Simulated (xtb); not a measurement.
**ZrCNSF3 (SMILES [F][Zr]([F])([F])[N]=C=S): GFN0-xTB**

What is the vertical singlet–triplet gap of ZrCNSF3 at GFN0-xTB? 

The results are computed with xtb 6.7.1.

4 further runs of the same task are left out: 4 set aside as unsound or not needed.

### Step 1. The structure to begin with

ZrCNSF3 has 7 atoms, charge 0, and is taken as a singlet. As SMILES, `[F][Zr]([F])([F])[N]=C=S`. Geometry: a GFN2-xTB relaxation, a rough one for these elements and not checked as a minimum.

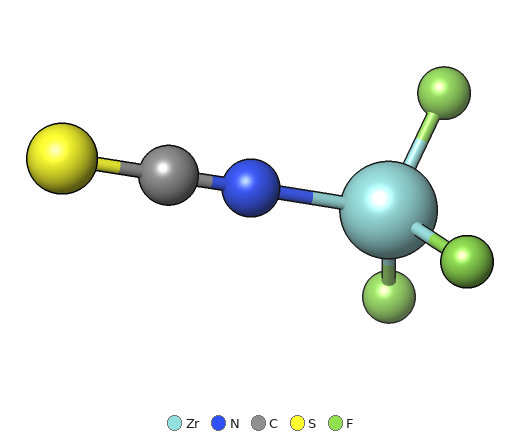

Viewed from a chosen angle; zirconium light teal, nitrogen blue, carbon grey, sulfur yellow, fluorine green.

### Step 2. Energy and forces at GFN0-xTB

The input, in.coord:

```
$coord angs
     0.0009900    -0.0015100    -1.1490800  Zr
     0.0063700     0.0078000     0.8685800  N
     0.0011000     0.0046400     2.0716300  C
    -0.0049200     0.0028900     3.6257900  S
     1.7337300    -0.0007600    -1.8105300  F
    -0.8722300     1.4959500    -1.8099800  F
    -0.8650400    -1.5090100    -1.7964000  F
$end
```

On the command line:

```
xtb --gfn0 --grad -P 1 -- in.coord > out.txt 2> xtb.err
```

What it wrote:

```text
* xtb version 6.7.1
[...]
[WARNING] Please study the warnings concerning your input carefully
-1- prog_main_parseArguments: The use of '--gfn0' is discouraged, please use '--gfn 0' next time
########################################################################
[...]
          :  # basis functions                  40          :
[...]
          :  # electrons                        40          :
[...]
 Zeroth order Hamiltonian       ...        0 min,  0.000 sec ( 15.155%)
[...]
         ::                     SUMMARY                     ::
         :::::::::::::::::::::::::::::::::::::::::::::::::::::
         :: total energy             -21.886249413872 Eh    ::
         :: gradient norm              0.050488623045 Eh/a0 ::
         :: HOMO-LUMO gap              3.327616829781 eV    ::
         ::.................................................::
         :: H0 energy                -21.691631173055 Eh    ::
         :: repulsion energy           0.167403619894 Eh    ::
         :: electrostat energy        -0.349259793337 Eh    ::
         :: -> Gsolv                   0.000000000000 Eh    ::
         ::    -> Gsasa                0.000000000000 Eh    ::
         ::    -> Gshift               0.000000000000 Eh    ::
         :: dispersion energy         -0.002180493220 Eh    ::
         :: short-range corr.         -0.010581574154 Eh    ::
         :: add. restraining           0.000000000000 Eh    ::
         :: total charge              -0.000000000000 e     ::
         :::::::::::::::::::::::::::::::::::::::::::::::::::::
[...]
        20        2.0000           -0.4188405             -11.3972 (HOMO)
        21                         -0.2965529              -8.0696 (LUMO)
[...]
     #   Z          covCN         q      C6AA      α(0)
     1  40 Zr       2.742     1.381   274.921    34.394
     2   7 N        1.677    -0.935    51.560    10.642
     3   6 C        1.957     0.528    20.740     7.346
     4  16 S        0.994    -0.079   142.184    20.171
     5   9 F        0.641    -0.298    12.375     4.055
     6   9 F        0.641    -0.298    12.374     4.055
     7   9 F        0.641    -0.298    12.375     4.055
[...]
     #   Z sym  total        # sym  WBO       # sym  WBO       # sym  WBO
 ---------------------------------------------------------------------------
     1  40 Zr   3.045 --     5 F    0.757     7 F    0.757     6 F    0.757
                             2 N    0.651
     2   7 N    2.976 --     3 C    2.001     1 Zr   0.651     4 S    0.318
     3   6 C    3.870 --     2 N    2.001     4 S    1.836
     4  16 S    2.246 --     3 C    1.836     2 N    0.318
     5   9 F    0.765 --     1 Zr   0.757
     6   9 F    0.765 --     1 Zr   0.757
     7   9 F    0.765 --     1 Zr   0.757
 ---------------------------------------------------------------------------
[...]
          | TOTAL ENERGY              -21.886249413872 Eh   |
          | GRADIENT NORM               0.050488623045 Eh/α |
          | HOMO-LUMO GAP               3.327616829781 eV   |
           -------------------------------------------------
[...]
```

Standard error:

```text
normal termination of xtb
```

Run time: 0.038 s. Hardware: 1 thread of Intel Xeon Platinum 8259CL at 2.50GHz (Skylake/Cascade Lake), shared host.

### Step 3. The triplet, same level

The input, detailed.inp:

```
$chrg 0
$spin 2
$end
```

The input, start.xyz:

```xyz
7
CF3NSZr
Zr     0.000990    -0.001510    -1.149080
N      0.006370     0.007800     0.868580
C      0.001100     0.004640     2.071630
S     -0.004920     0.002890     3.625790
F      1.733730    -0.000760    -1.810530
F     -0.872230     1.495950    -1.809980
F     -0.865040    -1.509010    -1.796400
```

On the command line:

```
xtb start.xyz --grad --json -I detailed.inp --gfn 0 > start.out
```

What it wrote, cut to the lines that bear on the results:

```text
* xtb version 6.7.1
[...]
          :  # basis functions                  40          :
[...]
          :  # electrons                        40          :
[...]
 Zeroth order Hamiltonian       ...        0 min,  0.000 sec ( 14.852%)
[...]
         ::                     SUMMARY                     ::
         :::::::::::::::::::::::::::::::::::::::::::::::::::::
         :: total energy             -21.766591578299 Eh    ::
         :: gradient norm              0.067772953947 Eh/a0 ::
         :: HOMO-LUMO gap              0.000214518586 eV    ::
         ::.................................................::
         :: H0 energy                -21.571973337481 Eh    ::
         :: repulsion energy           0.167403619894 Eh    ::
         :: electrostat energy        -0.349259793337 Eh    ::
         :: -> Gsolv                   0.000000000000 Eh    ::
         ::    -> Gsasa                0.000000000000 Eh    ::
         ::    -> Gshift               0.000000000000 Eh    ::
         :: dispersion energy         -0.002180493220 Eh    ::
         :: short-range corr.         -0.010581574154 Eh    ::
         :: add. restraining           0.000000000000 Eh    ::
         :: total charge              -0.000000000000 e     ::
         :::::::::::::::::::::::::::::::::::::::::::::::::::::
[...]
        21        0.5010           -0.2965529              -8.0696 (HOMO)
        22        0.4990           -0.2965450              -8.0694 (LUMO)
[...]
     #   Z sym  total        # sym  WBO       # sym  WBO       # sym  WBO
 ---------------------------------------------------------------------------
     1  40 Zr   2.973 --     5 F    0.731     7 F    0.731     6 F    0.731
                             2 N    0.651
     2   7 N    2.883 --     3 C    2.061     1 Zr   0.651     4 S    0.167
     3   6 C    3.768 --     2 N    2.061     4 S    1.620
     4  16 S    1.832 --     3 C    1.620     2 N    0.167
     5   9 F    0.739 --     1 Zr   0.731
     6   9 F    0.739 --     1 Zr   0.731
     7   9 F    0.739 --     1 Zr   0.731
 ---------------------------------------------------------------------------
[...]
          | TOTAL ENERGY              -21.766591578299 Eh   |
          | GRADIENT NORM               0.067772953947 Eh/α |
          | HOMO-LUMO GAP               0.000214518586 eV   |
           -------------------------------------------------
[...]
```

Standard error:

```text
normal termination of xtb
```

Wall time 0.038 s (1 thread of Intel Xeon Platinum 8259CL at 2.50GHz (Skylake/Cascade Lake), shared host).

### Step 4. Results

Level: GFN0-xTB.

| quantity | value |
| --- | --- |
| singlet: total energy | -21.88625 Eh |
| singlet: dipole moment | 0.25 D |
| singlet: HOMO energy | -11.40 eV |
| singlet: LUMO energy | -8.07 eV |
| singlet: HOMO–LUMO gap | 3.33 eV |
| singlet: dispersion energy | -5.72 kJ/mol |
| singlet: largest force on an atom | 1.259 eV/Å |
| singlet: mean polarisability (D4 model) | 84.7 bohr³ |
| triplet: total energy | -21.76659 Eh |
| triplet: dipole moment | 14.66 D |
| triplet: HOMO energy (partly filled) | -8.07 eV |
| triplet: LUMO energy | -8.07 eV |
| triplet: dispersion energy | -5.72 kJ/mol |
| triplet: largest force on an atom | 1.771 eV/Å |
| triplet: mean polarisability (D4 model) | 84.7 bohr³ |
| vertical energy of the triplet above the singlet | 3.256 eV |

The method runs without spin polarisation, so open shells lack the exchange term that lowers high spin: such gaps come out too high and can have the wrong sign. The largest force (singlet) is 1.26 eV/Å: the shape isn't a stationary point for this species at this level. At this shape the triplet lies 3.26 eV (314 kJ/mol) above the singlet.
